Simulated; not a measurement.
# Geometry relaxation, with input and output: C5H10O2 (part 1 of 2)

- system: C5H10O2, SMILES CC1(CO)COC1
- method: RKS PBE-D4/def2-SVP

The geometry comes from this level: GFN2-xTB. Figures and captions count atoms from 1; the log counts them from 0 in places.

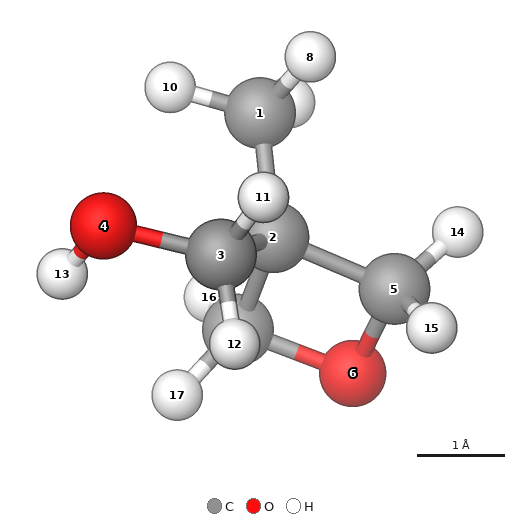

Figure 1. The input geometry (ball-and-stick view, seen at a tilt; atoms are numbered from 1 in the order of the input). Bond lengths as drawn: C–C 1.52 to 1.54 Å, C–H 1.09 to 1.10 Å, C–O 1.41 to 1.43 Å and H–O 0.96 Å.

Input
```yaml
crystal:
  periodic: [false, false, false]
  atoms:
    - { symbol: C, position_ang: [-0.75995, -1.03451, 1.23458] }
    - { symbol: C, position_ang: [-0.13469, -0.03004, 0.28101] }
    - { symbol: C, position_ang: [1.39457, -0.11362, 0.32797] }
    - { symbol: O, position_ang: [1.88139, -1.39092, 0.00116] }
    - { symbol: C, position_ang: [-0.69038, 1.40141, 0.36711] }
    - { symbol: O, position_ang: [-1.16383, 1.34006, -0.97927] }
    - { symbol: C, position_ang: [-0.7176, -0.00603, -1.14515] }
    - { symbol: H, position_ang: [-0.5082, -0.77331, 2.26024] }
    - { symbol: H, position_ang: [-1.84213, -1.04498, 1.13071] }
    - { symbol: H, position_ang: [-0.3725, -2.03011, 1.02927] }
    - { symbol: H, position_ang: [1.74024, 0.08276, 1.34611] }
    - { symbol: H, position_ang: [1.82477, 0.64795, -0.33891] }
    - { symbol: H, position_ang: [1.59327, -1.61359, -0.89136] }
    - { symbol: H, position_ang: [-1.51026, 1.5391, 1.07717] }
    - { symbol: H, position_ang: [0.05128, 2.19328, 0.50517] }
    - { symbol: H, position_ang: [-1.55157, -0.69081, -1.32551] }
    - { symbol: H, position_ang: [0.0053, -0.09117, -1.96392] }
basis:
  gaussian: { orbitals: def2-SVP }
hamiltonian:
  xc: pbe
  dispersion: d4
relax:
  f_tol: 0.03
  max_steps: 200
```

Launched with:
```bash
dft run input.yaml --threads 4 --pin off --max-ram 10240MiB --backend cpu --events-out ev --progress --plain --runs-dir out
```

The program's output
```
The last accepted step is kept in [file] (removed where the run ends without a failure and the disk answers)
Engine: dft, x86_64-unknown-linux-gnu
Functional definition: PBE
  parameter kappa = 0.804
  parameter beta = 0.06672455060314922
  exchange = pbe_x(kappa = kappa, mu = beta*pi^2/3)
  correlation = pbe_c(beta = beta)
1656 factors; their error is unknown
mean field evaluation 1: about -9409.5671 eV, gradient 7.3e1 eV
mean field evaluation 2: about -9393.8803 eV, gradient 1.1e2 eV
mean field evaluation 4: about -9422.2253 eV, gradient 7.2e0 eV
mean field evaluation 8: about -9422.3325 eV, gradient 1.3e-1 eV
mean field evaluation 16: about -9422.2556 eV, gradient 5.0e-4 eV
mean field -9422.25559819 eV, -346.2615065994 hartree, gradient 6.8e-5 eV, S^2 0.000000; 0 other end points of the search recorded, 0 dependent functions left out
the calculation of the forces begins
reference -9422.25563065 eV, -346.2615077922 hartree; 28, 28 occupied and 120, 120 virtual orbitals, 1656 factors
relax step   1: F+E_penalty+E_count = -9422.63136600 eV  Δ(F+E_penalty+E_count) = +0.000e0 eV  max|allowed force component| = 7.239e-1 eV/Å  Δτ_max = 0.0000 Å  (29 SCF iters, accepted)
these checks for a lower state are left out or cut short: starts, cluster_reference, orbital_swaps, neighbouring_geometries, increment
1656 factors; their error is unknown
mean field -9422.34473783 eV, -346.2647824205 hartree, gradient 2.1e-5 eV, S^2 0.000000; 0 other end points of the search recorded, 0 dependent functions left out
the calculation of the forces begins
reference -9422.34477047 eV, -346.2647836202 hartree; 28, 28 occupied and 120, 120 virtual orbitals, 1656 factors
relax step   2: F+E_penalty+E_count = -9422.71859402 eV  Δ(F+E_penalty+E_count) = -8.723e-2 eV  max|allowed force component| = 2.083e-1 eV/Å  Δτ_max = 0.0337 Å  (31 SCF iters, accepted)
these checks for a lower state are left out or cut short: starts, cluster_reference, orbital_swaps, neighbouring_geometries, increment
1656 factors; their error is unknown
mean field evaluation 32: about -9422.3562 eV, gradient 2.2e-5 eV
mean field -9422.35617439 eV, -346.2652027064 hartree, gradient 2.2e-5 eV, S^2 0.000000; 0 other end points of the search recorded, 0 dependent functions left out
the calculation of the forces begins
reference -9422.35620719 eV, -346.2652039119 hartree; 28, 28 occupied and 120, 120 virtual orbitals, 1656 factors
relax step   3: F+E_penalty+E_count = -9422.72917606 eV  Δ(F+E_penalty+E_count) = -1.058e-2 eV  max|allowed force component| = 5.981e-2 eV/Å  Δτ_max = 0.0354 Å  (31 SCF iters, accepted)
these checks for a lower state are left out or cut short: starts, cluster_reference, orbital_swaps, neighbouring_geometries, increment
1656 factors; their error is unknown
mean field -9422.35633474 eV, -346.2652085993 hartree, gradient 2.2e-5 eV, S^2 0.000000; 0 other end points of the search recorded, 0 dependent functions left out
the calculation of the forces begins
reference -9422.35636754 eV, -346.2652098045 hartree; 28, 28 occupied and 120, 120 virtual orbitals, 1656 factors
relax step   4: F+E_penalty+E_count = -9422.72950696 eV  Δ(F+E_penalty+E_count) = -3.309e-4 eV  max|allowed force component| = 7.049e-2 eV/Å  Δτ_max = 0.0282 Å  (31 SCF iters, accepted)
these checks for a lower state are left out or cut short: starts, cluster_reference, orbital_swaps, neighbouring_geometries, increment
1656 factors; their error is unknown
mean field -9422.35809325 eV, -346.2652732233 hartree, gradient 2.2e-5 eV, S^2 0.000000; 0 other end points of the search recorded, 0 dependent functions left out
the calculation of the forces begins
reference -9422.35812612 eV, -346.2652744311 hartree; 28, 28 occupied and 120, 120 virtual orbitals, 1656 factors
relax step   5: F+E_penalty+E_count = -9422.73108445 eV  Δ(F+E_penalty+E_count) = -1.577e-3 eV  max|allowed force component| = 5.228e-2 eV/Å  Δτ_max = 0.0204 Å  (31 SCF iters, accepted)
these checks for a lower state are left out or cut short: starts, cluster_reference, orbital_swaps, neighbouring_geometries, increment
1656 factors; their error is unknown
mean field -9422.36236567 eV, -346.2654302318 hartree, gradient 2.4e-5 eV, S^2 0.000000; 0 other end points of the search recorded, 0 dependent functions left out
the calculation of the forces begins
reference -9422.36239866 eV, -346.2654314441 hartree; 28, 28 occupied and 120, 120 virtual orbitals, 1656 factors
relax step   6: F+E_penalty+E_count = -9422.73551754 eV  Δ(F+E_penalty+E_count) = -4.433e-3 eV  max|allowed force component| = 3.122e-2 eV/Å  Δτ_max = 0.0910 Å  (28 SCF iters, accepted)
these checks for a lower state are left out or cut short: starts, cluster_reference, orbital_swaps, neighbouring_geometries, increment
1656 factors; their error is unknown
mean field -9422.35166652 eV, -346.2650370452 hartree, gradient 2.2e-5 eV, S^2 0.000000; 0 other end points of the search recorded, 0 dependent functions left out
the calculation of the forces begins
reference -9422.35169955 eV, -346.2650382592 hartree; 28, 28 occupied and 120, 120 virtual orbitals, 1656 factors
relax step   7: F+E_penalty+E_count = -9422.72507013 eV  Δ(F+E_penalty+E_count) = +1.045e-2 eV  max|allowed force component| = 4.779e-1 eV/Å  Δτ_max = 0.1951 Å  (36 SCF iters, rejected (line search))
these checks for a lower state are left out or cut short: starts, cluster_reference, orbital_swaps, neighbouring_geometries, increment
1656 factors; their error is unknown
mean field evaluation 64: about -9422.4310 eV, gradient 6.1e-2 eV
mean field -9422.36477172 eV, -346.2655186524 hartree, gradient 2.1e-5 eV, S^2 0.000000; 0 other end points of the search recorded, 0 dependent functions left out
the calculation of the forces begins
reference -9422.36480480 eV, -346.2655198683 hartree; 28, 28 occupied and 120, 120 virtual orbitals, 1656 factors
relax step   8: F+E_penalty+E_count = -9422.73819531 eV  Δ(F+E_penalty+E_count) = -2.678e-3 eV  max|allowed force component| = 1.241e-2 eV/Å  Δτ_max = 0.0699 Å  (29 SCF iters, accepted)
these checks for a lower state are left out or cut short: starts, cluster_reference, orbital_swaps, neighbouring_geometries, increment
1656 factors; their error is unknown
mean field -9422.36375652 eV, -346.2654813446 hartree, gradient 2.7e-5 eV, S^2 0.000000; 0 other end points of the search recorded, 0 dependent functions left out
the calculation of the forces begins
reference -9422.36378957 eV, -346.2654825590 hartree; 28, 28 occupied and 120, 120 virtual orbitals, 1656 factors
relax step   9: F+E_penalty+E_count = -9422.73743189 eV  Δ(F+E_penalty+E_count) = +7.634e-4 eV  max|allowed force component| = 1.360e-1 eV/Å  Δτ_max = 0.0975 Å  (28 SCF iters, rejected (line search))
these checks for a lower state are left out or cut short: starts, cluster_reference, orbital_swaps, neighbouring_geometries, increment
1656 factors; their error is unknown
mean field -9422.36531849 eV, -346.2655387460 hartree, gradient 2.1e-5 eV, S^2 0.000000; 0 other end points of the search recorded, 0 dependent functions left out
the calculation of the forces begins
reference -9422.36535159 eV, -346.2655399625 hartree; 28, 28 occupied and 120, 120 virtual orbitals, 1656 factors
relax step  10: F+E_penalty+E_count = -9422.73891671 eV  Δ(F+E_penalty+E_count) = -7.214e-4 eV  max|allowed force component| = 3.435e-2 eV/Å  Δτ_max = 0.0481 Å  (29 SCF iters, accepted)
these checks for a lower state are left out or cut short: starts, cluster_reference, orbital_swaps, neighbouring_geometries, increment
1656 factors; their error is unknown
mean field -9422.36520144 eV, -346.2655344446 hartree, gradient 2.1e-5 eV, S^2 0.000000; 0 other end points of the search recorded, 0 dependent functions left out
the calculation of the forces begins
reference -9422.36523452 eV, -346.2655356601 hartree; 28, 28 occupied and 120, 120 virtual orbitals, 1656 factors
relax step  11: F+E_penalty+E_count = -9422.73892081 eV  Δ(F+E_penalty+E_count) = -4.094e-6 eV  max|allowed force component| = 2.879e-2 eV/Å  Δτ_max = 0.0133 Å  (30 SCF iters, accepted)
1656 factors; their error is unknown
mean field evaluation 96: about -9422.3258 eV, gradient 7.4e0 eV
```

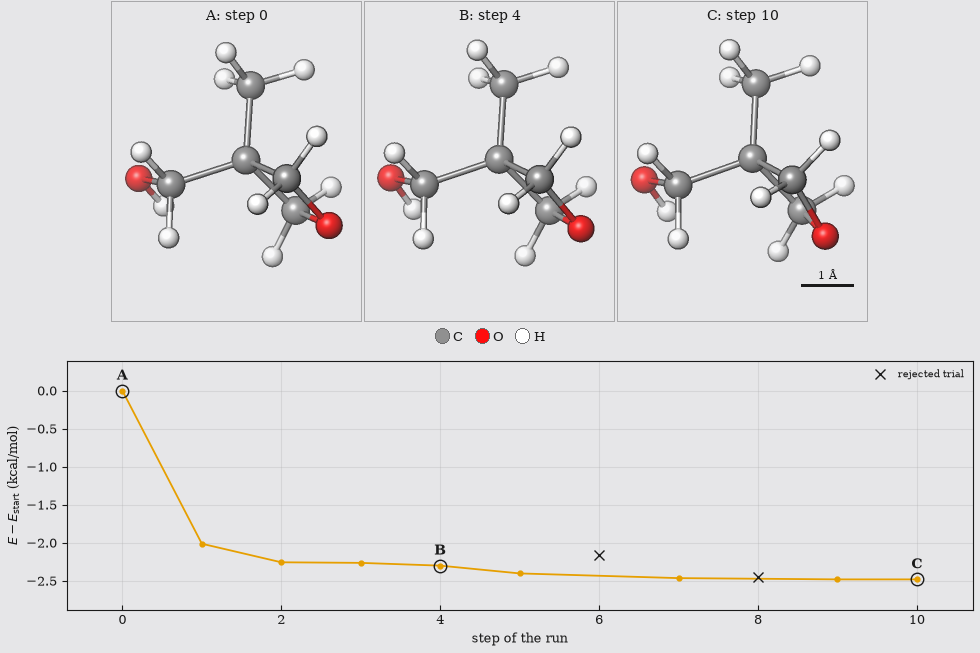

Figure 2. Frames of the relaxation (ball-and-stick view, seen at a tilt) above the curves, on which the letters mark them (the first geometry is step 0 here and step 1 in the log).

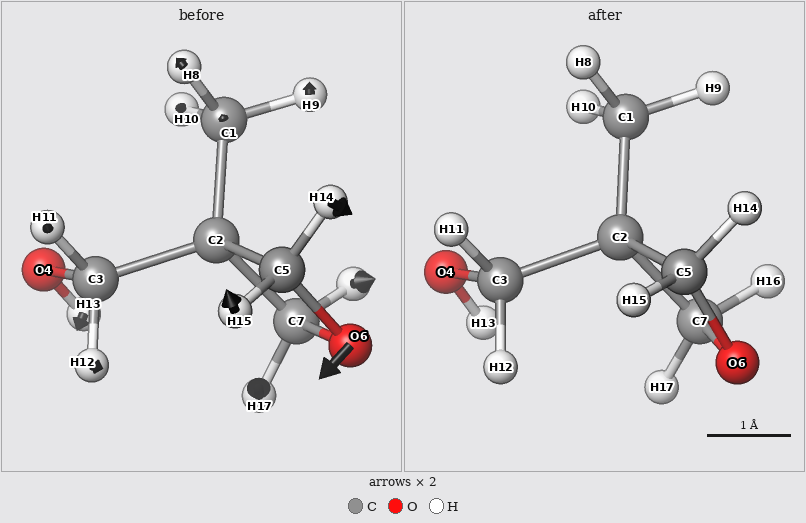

Figure 3. Before (left) and after (right) the relaxation, at one scale (ball-and-stick view, seen at a tilt). The black arrows give the displacements, magnified 2 times. The energy falls by 2.48 kcal/mol in 10 geometry steps. The largest force component goes from 0.72 to 0.029 eV/Å. The line search rejected the trial steps at points 6, 8 (counted from 0) and went back. The atom that moves furthest after the best rigid fit is O6 (0.28 Å). By element the largest moves are O 0.28 Å, H 0.22 Å, C 0.04 Å. Among the contacts that change: C5–H14 1.093 → 1.116 Å, C1–H10 1.088 → 1.108 Å, C3–H12 1.100 → 1.118 Å, C5–O6 1.429 → 1.443 Å. Among the angles that change: C1–C2–C5 115.6° → 118.5°, C3–C2–C5 114.2° → 111.4°, C3–C2–C7 114.0° → 111.8°. (Atoms are counted from 1 in the order of the input.)

```
mean field -9422.36520144 eV, -346.2655344446 hartree, gradient 2.4e-5 eV, S^2 0.000000; 1 other end points of the search recorded, 0 dependent functions left out
the calculation of the forces begins
reference -9422.36523452 eV, -346.2655356601 hartree; 28, 28 occupied and 120, 120 virtual orbitals, 1656 factors
Total energy: -9422.73895389 eV, -346.2792695934 hartree
Atom 0 at    -0.760666    -1.063633     1.262422 Å, force    -0.016753     0.009031     0.004070 eV/Å
Atom 1 at    -0.157719    -0.050547     0.300992 Å, force    -0.001216    -0.028794     0.006557 eV/Å
Atom 2 at     1.378222    -0.103966     0.311778 Å, force     0.003289     0.013894    -0.015025 eV/Å
Atom 3 at     1.898852    -1.377633    -0.017511 Å, force    -0.002193    -0.001882    -0.002863 eV/Å
Atom 4 at    -0.673165     1.408273     0.348104 Å, force     0.018262    -0.003875     0.005151 eV/Å
Atom 5 at    -0.910371     1.422383    -1.075623 Å, force    -0.007091    -0.016426     0.023852 eV/Å
Atom 6 at    -0.722537    -0.003014    -1.143694 Å, force     0.022833    -0.000757    -0.005117 eV/Å
Atom 7 at    -0.484512    -0.824261     2.310770 Å, force     0.000159    -0.001737     0.000853 eV/Å
Atom 8 at    -1.866773    -1.083727     1.194726 Å, force    -0.005492    -0.003458     0.004160 eV/Å
Atom 9 at    -0.370404    -2.077398     1.041977 Å, force     0.003071     0.006039    -0.002956 eV/Å
Atom 10 at     1.744117     0.126554     1.335981 Å, force    -0.004687     0.002442     0.002966 eV/Å
Atom 11 at     1.768117     0.697408    -0.363544 Å, force     0.007351     0.003218    -0.001142 eV/Å
Atom 12 at     1.671239    -1.549150    -0.950330 Å, force     0.000899    -0.001298     0.001152 eV/Å
Atom 13 at    -1.612165     1.534867     0.938422 Å, force     0.000759     0.005179    -0.011876 eV/Å
Atom 14 at     0.056448     2.188226     0.666996 Å, force    -0.010828     0.002170    -0.007366 eV/Å
Atom 15 at    -1.683864    -0.556093    -1.273498 Å, force     0.001892     0.010413    -0.000537 eV/Å
Atom 16 at    -0.035110    -0.302822    -1.971588 Å, force    -0.010256     0.005842    -0.001879 eV/Å
Dipole moment:    -0.048068    -0.118627     0.046341 e Å
```

Time and hardware: the run behind this (17 atoms in its input) needed 25 s on 4 threads of Intel Xeon Platinum 8259CL (Skylake/Cascade Lake), with a peak memory of 0.22 GiB. The host was shared with other jobs. The program was a development build.
